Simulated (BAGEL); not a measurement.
**C2H4 (ethylene): B3LYP/def2-TZVP (density fitting with cc-pvqz-jkfit)**

Aim: the energy change on altering one bond length of C2H4 (ethylene) at B3LYP/def2-TZVP (density fitting with cc-pvqz-jkfit), from 2 runs. 

The calculation is run with BAGEL 1.2.2.

9 further runs of the same task are left out: 9 set aside as unsound or not needed.

## Step 1: The molecule

The species is C2H4 (6 atoms), meant as a singlet with charge 0. SMILES: `C=C`. The shape is that of a PBE0-D4/def2-TZVP optimisation.

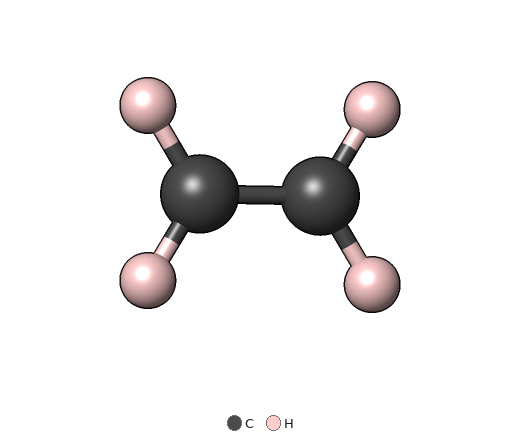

Viewed from a chosen angle; carbon dark grey, hydrogen pink.

## Step 2: A single-point energy at B3LYP/def2-TZVP (density fitting with cc-pvqz-jkfit)

dft.json reads:

```json
{ "bagel" : [

{
  "title" : "molecule",
  "basis" : "def2-tzvp.json",
  "df_basis" : "cc-pvqz-jkfit",
  "angstrom" : true,
  "geometry" : [
    { "atom" : "C", "xyz" : [   -0.087440,   -0.639940,   -0.142820 ] },
    { "atom" : "C", "xyz" : [    0.087490,    0.639940,    0.142810 ] },
    { "atom" : "H", "xyz" : [    0.031980,   -1.412740,    0.608940 ] },
    { "atom" : "H", "xyz" : [   -0.357440,   -0.969100,   -1.140500 ] },
    { "atom" : "H", "xyz" : [   -0.032090,    1.412740,   -0.608910 ] },
    { "atom" : "H", "xyz" : [    0.357510,    0.969090,    1.140480 ] }
  ]
},
{
  "title" : "ks",
  "xc_func" : "b3lyp"
},
{
  "title" : "print",
  "file" : "orbitals.molden",
  "orbitals" : true
}

]}
```

The basis set def2-TZVP is read from a file made from the Basis Set Exchange's data (not shown).

Started as:

```sh
$ BAGEL_NUM_THREADS=1 BAGEL dft.json > dft.out
```

What it wrote:

```text
* using 1 threads per process

  ===============================================================
  ===============================================================

  *** Geometry ***

  { "atom" : "C", "xyz" : [     -0.165238,     -1.209311,     -0.269891 ] },
  { "atom" : "C", "xyz" : [      0.165332,      1.209311,      0.269872 ] },
  { "atom" : "H", "xyz" : [      0.060433,     -2.669692,      1.150730 ] },
  { "atom" : "H", "xyz" : [     -0.675464,     -1.831334,     -2.155233 ] },
  { "atom" : "H", "xyz" : [     -0.060641,      2.669692,     -1.150673 ] },
  { "atom" : "H", "xyz" : [      0.675596,      1.831315,      2.155195 ] },

  Number of auxiliary basis functions:      416

  Since a DF basis is specified, we compute 2- and 3-index integrals:
    o Being stored without compression. Storage requirement is 0.025 GB

  Number of basis functions:       86
  Number of electrons      :       16

    * METHOD: MOLECULE                             0.16

  *** Kohn-Sham DFT ***

    * Removing 9012 points whose weight is below 1.00e-10
    * Grid points: 80424

  === Nuclear Repulsion ===
    33.4864174390

       - DIIS with orbital gradients will be used.

  === KS iteration (b3lyp / def2-tzvp.json) ===
      0        -60.16140425          0.17532543           0.18
      1        -68.43686100          0.12355603           0.18
      2        -72.26634531          0.15011071           0.18
      3        -77.97069880          0.05495739           0.18
      4        -78.42945395          0.03253354           0.19
      5        -78.60427924          0.00956685           0.18
      6        -78.62275256          0.00228116           0.19
      7        -78.62375276          0.00008935           0.18
      8        -78.62375181          0.00011275           0.18
      9        -78.62375432          0.00000394           0.18
     10        -78.62375433          0.00000010           0.18
     11        -78.62375433          0.00000003           0.18
     12        -78.62375433          0.00000000           0.18
    * SCF iteration converged.

    * Permanent dipole moment:
           (    0.000039,    -0.000004,    -0.000009) a.u.

    * METHOD: KS                                   2.70

    * METHOD: PRINT                                0.02

  ===============================================================
```

Run time: 3 s. Hardware: 1 thread of Arm Neoverse V1, shared host; peak memory 0.33 GiB.

## Step 3: The distorted shape at the same level

dft.json reads:

```json
{ "bagel" : [

{
  "title" : "molecule",
  "basis" : "def2-tzvp.json",
  "df_basis" : "cc-pvqz-jkfit",
  "angstrom" : true,
  "geometry" : [
    { "atom" : "C", "xyz" : [      -0.051569,      -0.871761,       0.082677 ] },
    { "atom" : "C", "xyz" : [       0.123361,       0.408119,       0.368307 ] },
    { "atom" : "H", "xyz" : [       0.067851,      -1.644561,       0.834437 ] },
    { "atom" : "H", "xyz" : [      -0.321569,      -1.200921,      -0.915003 ] },
    { "atom" : "H", "xyz" : [      -0.032090,       1.412740,      -0.608910 ] },
    { "atom" : "H", "xyz" : [       0.393381,       0.737269,       1.365977 ] }
  ]
},

{
  "title" : "ks",
  "xc_func" : "b3lyp"
},

{
  "title" : "print",
  "file" : "orbitals.molden",
  "orbitals" : true
}

]}
```

The basis set def2-TZVP is read from a file made from the Basis Set Exchange's data (not shown).

Started as:

```sh
$ BAGEL_NUM_THREADS=1 BAGEL dft.json > dft.out
```

What it wrote:

```text
* using 1 threads per process

  ===============================================================
  ===============================================================

  *** Geometry ***

  { "atom" : "C", "xyz" : [     -0.097451,     -1.647390,      0.156237 ] },
  { "atom" : "C", "xyz" : [      0.233119,      0.771233,      0.695999 ] },
  { "atom" : "H", "xyz" : [      0.128220,     -3.107770,      1.576857 ] },
  { "atom" : "H", "xyz" : [     -0.607677,     -2.269412,     -1.729105 ] },
  { "atom" : "H", "xyz" : [     -0.060641,      2.669692,     -1.150673 ] },
  { "atom" : "H", "xyz" : [      0.743382,      1.393236,      2.581322 ] },

  Number of auxiliary basis functions:      416

  Since a DF basis is specified, we compute 2- and 3-index integrals:
    o Being stored without compression. Storage requirement is 0.025 GB

  Number of basis functions:       86
  Number of electrons      :       16

    * METHOD: MOLECULE                             0.16

  *** Kohn-Sham DFT ***

    * Removing 8642 points whose weight is below 1.00e-10
    * Grid points: 80794

  === Nuclear Repulsion ===
    32.5645350186

       - DIIS with orbital gradients will be used.

  === KS iteration (b3lyp / def2-tzvp.json) ===
      0        -60.02912476          0.17309549           0.18
      1        -67.82634956          0.12116503           0.18
      2        -70.58850136          0.15610563           0.18
      3        -77.38647836          0.06866005           0.18
      4        -77.85969315          0.05741501           0.18
      5        -78.40676223          0.02993877           0.18
      6        -78.54334577          0.01380957           0.18
      7        -78.58440346          0.00211343           0.18
      8        -78.58521700          0.00043476           0.19
      9        -78.58525291          0.00007879           0.18
     10        -78.58525398          0.00001392           0.18
     11        -78.58525402          0.00000114           0.18
     12        -78.58525402          0.00000020           0.18
     13        -78.58525402          0.00000004           0.18
     14        -78.58525402          0.00000003           0.18
     15        -78.58525402          0.00000000           0.18
    * SCF iteration converged.

    * Permanent dipole moment:
           (   -0.005961,     0.088200,    -0.054473) a.u.

    * METHOD: KS                                   3.29

    * METHOD: PRINT                                0.02

  ===============================================================
```

It took 3.6 s on 1 thread of Arm Neoverse V1, shared host; peak memory 0.33 GiB.

## Step 4: Summary of results

At B3LYP/def2-TZVP (density fitting with cc-pvqz-jkfit):

| quantity | value |
| --- | --- |
| first shape: total energy | -78.62375 Eh |
| first shape: dipole moment | 0.00 D |
| first shape: HOMO energy | -7.67 eV |
| first shape: LUMO energy | -0.13 eV |
| first shape: HOMO–LUMO gap | 7.54 eV |
| distorted shape: total energy | -78.58525 Eh |
| distorted shape: dipole moment | 0.26 D |
| distorted shape: HOMO energy | -7.75 eV |
| distorted shape: LUMO energy | -0.16 eV |
| distorted shape: HOMO–LUMO gap | 7.59 eV |
| energy change with the C2–H5 bond stretched from 1.085 to 1.410 Å | 1.048 eV |

What this shows: With the C2–H5 bond stretched from 1.085 to 1.410 Å the energy rises by 1.05 eV (24 kcal/mol). The first shape isn't relaxed at this level, so the change isn't measured from a minimum.
